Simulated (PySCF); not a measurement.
## Two runs on C6H7F3

System: C6H7F3, SMILES C=C=CCCC(F)(F)F.
Method of the first run: GIAO PBE0/pcSseg-1 NMR shielding, non-relativistic, gas phase (PySCF 2.14.0).

The geometry comes from this level: GFN2-xTB. Text and figures count atoms from 1; the logs count them from 0 in places.

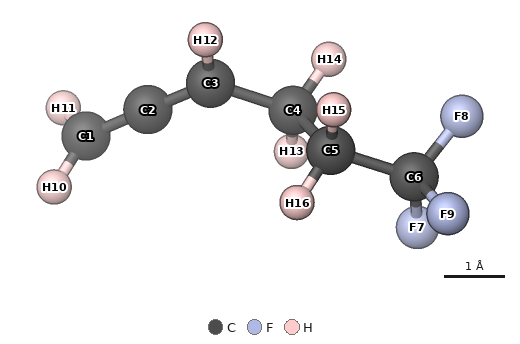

The structure as given in the input (ball-and-stick view, seen at a tilt; atoms are numbered from 1 in the order of the input).

The input, the first run:
```
{"job": {"kind": "nmr", "xc": "PBE0", "basis": "pcSseg-1", "pop": true, "grid": 4}, "charge": 0, "multiplicity": 1}
C     -0.226244    -3.419396    -0.453536
C     -0.597263    -2.181067    -0.488464
C     -0.952720    -0.934482    -0.532198
C      0.020563     0.211557    -0.567939
C     -0.143640     1.095263     0.673871
C      0.818560     2.262774     0.639959
F      2.100643     1.872924     0.575484
F      0.613933     3.068627    -0.414001
F      0.712525     3.036875     1.733505
H     -0.067922    -3.938341     0.478339
H     -0.067420    -3.989848    -1.354633
H     -2.001690    -0.667388    -0.539379
H      1.040875    -0.172914    -0.612981
H     -0.162200     0.814657    -1.461752
H     -1.155223     1.502423     0.730366
H      0.059624     0.524423     1.581948
```

The first line tells a small driver script what to run in PySCF; the rest is the geometry in Å.

Command:
```bash
OMP_NUM_THREADS=1 python <driver script> task.json out
```

Hardware: 1 CPU thread, shared host.

Output (the first run):
```
coarse grid: 14120 points
cycle   1  E = -531.5105046831  dE =  1.334e+00  |g| = 8.914e-01  |ddm| = 3.710e+00
cycle   2  E = -531.3983946434  dE =  1.121e-01  |g| = 1.275e+00  |ddm| = 1.088e+00
cycle   3  E = -531.6504377890  dE = -2.520e-01  |g| = 7.364e-02  |ddm| = 6.398e-01
cycle   4  E = -531.6514170449  dE = -9.793e-04  |g| = 3.414e-02  |ddm| = 7.996e-02
cycle   5  E = -531.6516686489  dE = -2.516e-04  |g| = 6.923e-03  |ddm| = 2.930e-02
cycle   6  E = -531.6516780211  dE = -9.372e-06  |g| = 2.913e-03  |ddm| = 8.490e-03
final grid: 368112 points
cycle   7  E = -531.7255522750  dE = -4.758e-05  |g| = 9.195e-03  |ddm| = 3.511e-02
cycle   8  E = -531.7255338697  dE =  1.841e-05  |g| = 1.321e-02  |ddm| = 1.583e-02
cycle   9  E = -531.7255711403  dE = -3.727e-05  |g| = 1.417e-03  |ddm| = 9.875e-03
cycle  10  E = -531.7255716357  dE = -4.954e-07  |g| = 3.456e-04  |ddm| = 1.421e-03
cycle  11  E = -531.7255716602  dE = -2.453e-08  |g| = 1.420e-04  |ddm| = 3.436e-04
cycle  12  E = -531.7255716639  dE = -3.663e-09  |g| = 2.706e-05  |ddm| = 1.068e-04
cycle  13  E = -531.7255716641  dE = -1.564e-10  |g| = 1.099e-05  |ddm| = 3.121e-05
converged SCF energy = -531.7255716641

GIAO shielding tensors (ppm)
atom      isotropic    diamagn.    paramagn.     s11        s22        s33       span
  0 C      107.961     260.875    -152.914     21.114    131.638    171.132    150.018
  1 C      -34.238     262.892    -297.130    -68.296    -46.019     11.602     79.898
  2 C       93.160     260.160    -166.999      7.625    114.301    157.554    149.929
  3 C      158.054     249.847     -91.793    146.651    158.068    169.443     22.792
  4 C      146.616     251.589    -104.973    127.317    141.679    170.853     43.536
  5 C       51.279     244.520    -193.241     47.308     49.172     57.358     10.050
  6 F      259.835     475.427    -215.592    169.533    266.540    343.432    173.899
  7 F      261.617     473.472    -211.855    169.889    268.222    346.740    176.851
  8 F      249.914     469.654    -219.740    158.690    247.466    343.585    184.895
  9 H       26.737      30.577      -3.840     24.629     25.292     30.288      5.659
 10 H       26.715      28.269      -1.554     24.643     25.204     30.300      5.657
 11 H       26.522      30.394      -3.872     23.482     26.527     29.557      6.076
 12 H       29.374      33.172      -3.798     24.462     30.276     33.384      8.922
 13 H       29.237      31.910      -2.673     23.899     30.029     33.782      9.883
 14 H       29.641      31.023      -1.383     25.549     29.807     33.566      8.016
 15 H       29.577      31.878      -2.300     25.640     29.751     33.341      7.702
```

The input of the second run differs as follows (lines with − go, lines with + come):
```diff
-"grid": 4
+"grid": 3
```

How does the second run compare with the first run?

The energy doesn't change within 0.01 kcal/mol. No shielding changes by as much as 0.05 ppm. The number of SCF iterations is the same.

Output (the second run):
```
coarse grid: 14120 points
cycle   1  E = -531.5105046831  dE =  1.334e+00  |g| = 8.914e-01  |ddm| = 3.710e+00
cycle   2  E = -531.3983946434  dE =  1.121e-01  |g| = 1.275e+00  |ddm| = 1.088e+00
cycle   3  E = -531.6504377890  dE = -2.520e-01  |g| = 7.364e-02  |ddm| = 6.398e-01
cycle   4  E = -531.6514170449  dE = -9.793e-04  |g| = 3.414e-02  |ddm| = 7.996e-02
cycle   5  E = -531.6516686489  dE = -2.516e-04  |g| = 6.923e-03  |ddm| = 2.930e-02
cycle   6  E = -531.6516780211  dE = -9.372e-06  |g| = 2.913e-03  |ddm| = 8.490e-03
final grid: 196152 points
cycle   7  E = -531.7255461979  dE = -4.760e-05  |g| = 9.200e-03  |ddm| = 3.495e-02
cycle   8  E = -531.7255277780  dE =  1.842e-05  |g| = 1.322e-02  |ddm| = 1.585e-02
cycle   9  E = -531.7255650932  dE = -3.732e-05  |g| = 1.419e-03  |ddm| = 9.883e-03
cycle  10  E = -531.7255655903  dE = -4.971e-07  |g| = 3.458e-04  |ddm| = 1.423e-03
cycle  11  E = -531.7255656149  dE = -2.455e-08  |g| = 1.421e-04  |ddm| = 3.437e-04
cycle  12  E = -531.7255656185  dE = -3.670e-09  |g| = 2.709e-05  |ddm| = 1.068e-04
cycle  13  E = -531.7255656187  dE = -1.544e-10  |g| = 1.100e-05  |ddm| = 3.123e-05
converged SCF energy = -531.7255656187

GIAO shielding tensors (ppm)
atom      isotropic    diamagn.    paramagn.     s11        s22        s33       span
  0 C      107.961     260.876    -152.916     21.113    131.637    171.132    150.018
  1 C      -34.238     262.889    -297.127    -68.295    -46.020     11.600     79.895
  2 C       93.161     260.166    -167.005      7.627    114.301    157.555    149.928
  3 C      158.057     249.849     -91.792    146.657    158.073    169.442     22.785
  4 C      146.619     251.592    -104.973    127.322    141.681    170.854     43.532
  5 C       51.280     244.520    -193.240     47.309     49.172     57.358     10.049
  6 F      259.831     475.427    -215.596    169.528    266.537    343.428    173.899
  7 F      261.611     473.472    -211.860    169.884    268.215    346.735    176.850
  8 F      249.909     469.654    -219.745    158.686    247.456    343.583    184.897
  9 H       26.737      30.577      -3.841     24.629     25.292     30.288      5.659
 10 H       26.715      28.270      -1.554     24.643     25.204     30.300      5.657
 11 H       26.522      30.393      -3.871     23.481     26.527     29.558      6.076
 12 H       29.374      33.173      -3.799     24.462     30.276     33.384      8.922
 13 H       29.237      31.910      -2.673     23.899     30.029     33.782      9.883
 14 H       29.641      31.024      -1.383     25.549     29.807     33.566      8.017
 15 H       29.577      31.878      -2.301     25.639     29.751     33.341      7.702
```

The two runs side by side:

```csv
quantity,the first run,the second run
outcome,converged,converged
total energy (hartree),−531.725572,−531.725566
HOMO (eV),−7.66,−7.66
LUMO (eV),0.11,0.11
dipole moment (D),2.26,2.26
shielding of C1 (ppm),108.0,108.0
shielding of C3 (ppm),93.2,93.2
shielding of C4 (ppm),158.1,158.1
shielding of C5 (ppm),146.6,146.6
shielding of F7 (ppm),259.8,259.8
shielding of F8 (ppm),261.6,261.6
shielding of F9 (ppm),249.9,249.9
SCF iterations,13,13
basis functions,188,188
wall time (shared host),37 s,25 s
```
